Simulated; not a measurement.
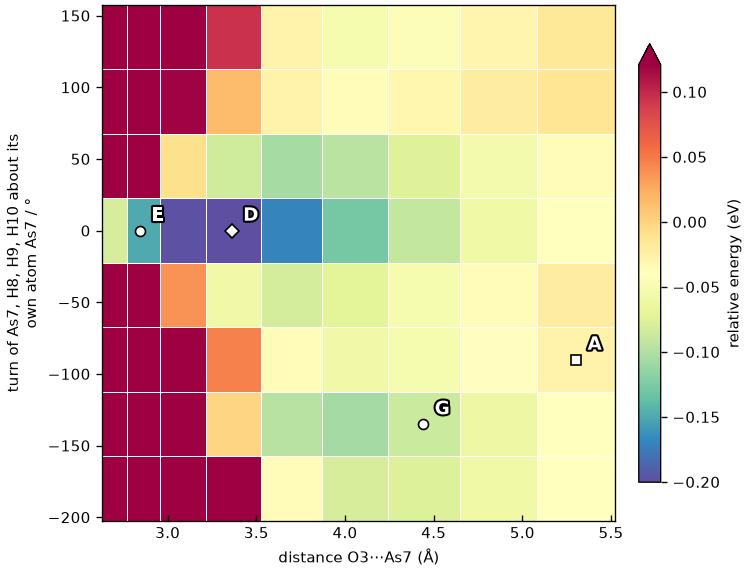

The pair CH₃NO···AsH₃. The turn is about an axis along (0.51, 0.86, 0.01) in the frame of the relaxed pair, normal to the line between the partners. Coordinates scanned: (1) distance O3···As7; (2) turn of As7, H8, H9, H10 about its own atom As7. The scan uses a 9 × 8 grid. Points are written as (first, second). Energies are in eV, from the two partners far apart, frozen as in the relaxed pair, each in its own basis (no counterpoise correction). Theory: RKS PBE-D4/def2-SVPD.

Drawn: one coloured cell a grid point, one colour for all values above the top of the scale, lettered points.

Is D the lowest point of the computed grid?

Yes. D, at (3.360 Å, 0°), has the lowest energy of the grid.

Rank the lettered points by energy, lowest first.

D (−0.20 eV), E (−0.15 eV), G (−0.09 eV), A (−0.026 eV).

Run time: the run behind this (10 atoms in its input) took 9.8 min of wall time on one thread of Arm Neoverse V2. The host was shared, and the program was a development build.
